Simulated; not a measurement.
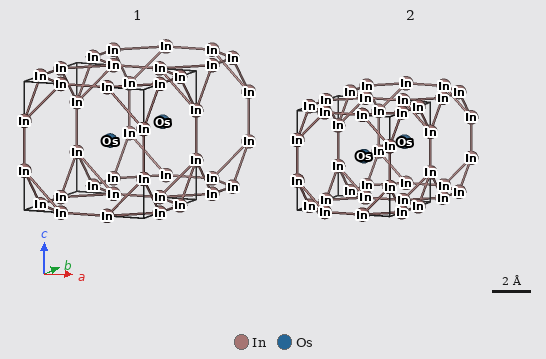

Two geometries of solid In6Os (a generated structure, set up in Pm-3m) (coarse preliminary run), drawn at one scale. One is the start of a relaxation, the other its converged end. The picture is a ball-and-stick view of the cell of the calculation, repeated 1 × 2 × 1 with one cell outlined, seen slightly off an axis.

All numbers below come from DFT PBE, scalar-relativistic, plane waves, PAW. Set-up: plane-wave cutoff 420 eV; k-point mesh 4 × 4 × 4; occupations gaussian; smearing width 0.1 eV; no spin polarisation; cell and atoms relaxed; force threshold 0.04 eV/Å; at most 70 steps.

Which of the two is the end point?

Answer. Structure 1 is the relaxed one. The energy falls by 3972 meV per atom in 8 accepted moves (10 points after the start). Largest force component: 14 eV/Å at the start, 0.011 eV/Å at the end. The pressure goes from 100.25 to 0.14 GPa. The SCF was repeated twice at an unchanged geometry on a basis and grid sized afresh for the cell, which shifted the energy by 159 meV per atom at most. The largest moves relative to the cell, 0.070 Å, are those of In atoms. Os stays in place. The volume changes by +114.9 %, with a = b = c 5.369 → 6.929 Å (+29.1 %). Some distances before and after: In–In 2.250 → 3.003 Å, In–In 2.187 → 2.683 Å. The space group stays Pm-3m (No. 221).

The PBE cell relaxation behind this (7 atoms in its input) took 63 s on one thread of AMD EPYC 7B13 (Zen 3), with a peak memory of 0.65 GiB. Launch command: `dft run input.yaml --threads 1 --pin off --max-ram 2560MiB --backend cpu --events-out ev --progress --plain --runs-dir out`. The host was shared, so the time is rough. The program was a development build.
